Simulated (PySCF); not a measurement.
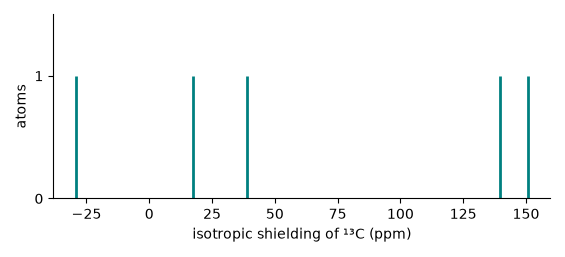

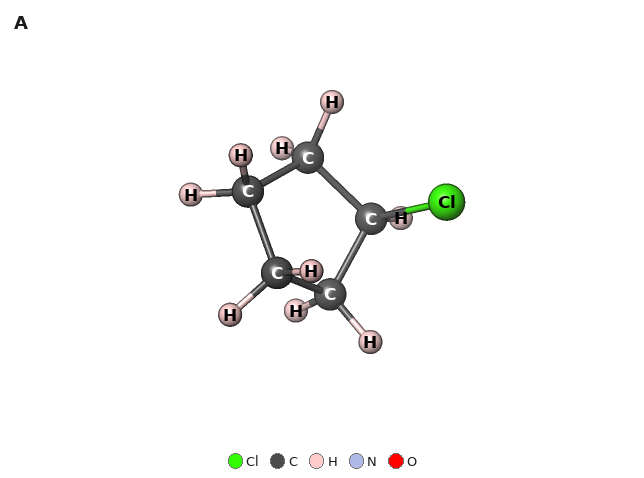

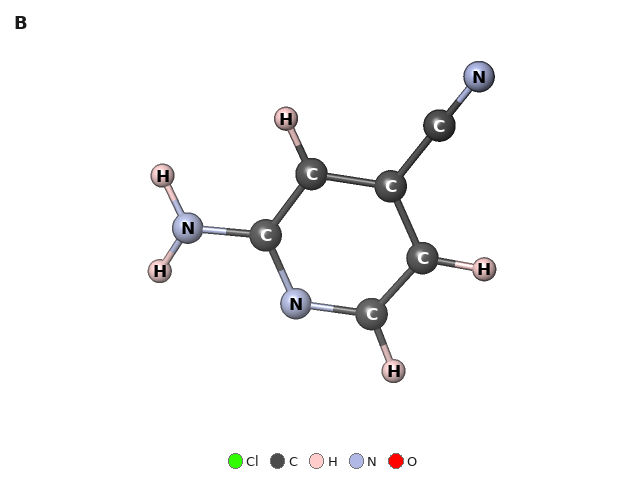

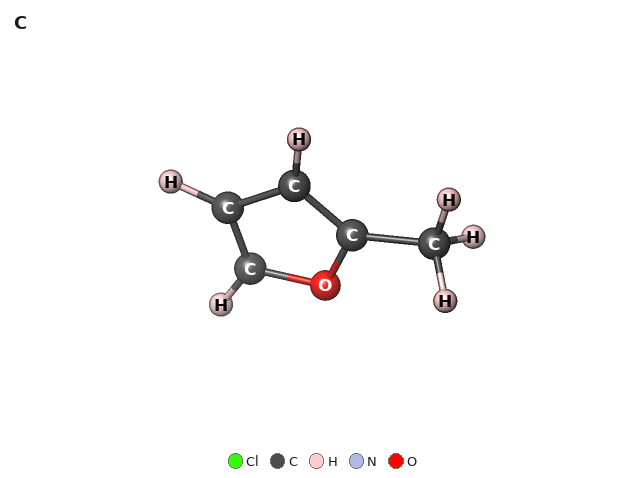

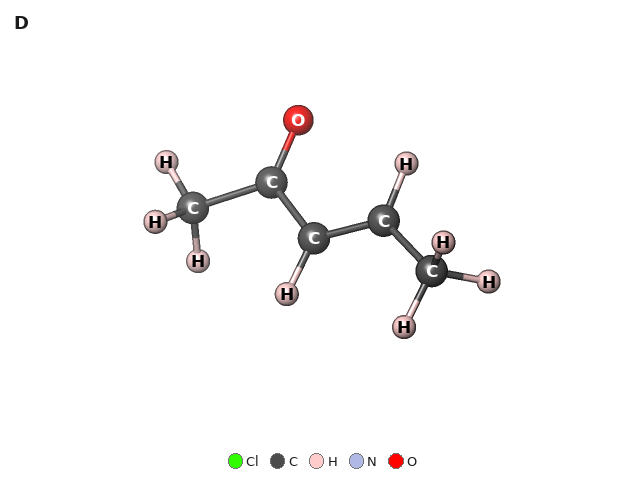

The sticks are computed shieldings of one of the molecules, for one fixed geometry (PBE0-D3(BJ)/def2-SVP) with near-equal lines merged to their mean. Low shielding means a high chemical shift. Method: GIAO WP04/pcSseg-1 NMR shielding, non-relativistic, IEF-PCM chloroform (PySCF 2.14.0).

Question: Match the spectrum to a structure.

Answer: D, `C/C=C/C(C)=O`. Its 5 C atoms give lines at −29.3, 17.6, 39.0, 139.8, 150.7 ppm.

Run times: 4 timed runs behind this (WP04/pcSseg-1 NMR shielding; inputs of 12 to 15 atoms) took 16 to 73 s of wall time each, on one thread (processor not recorded).
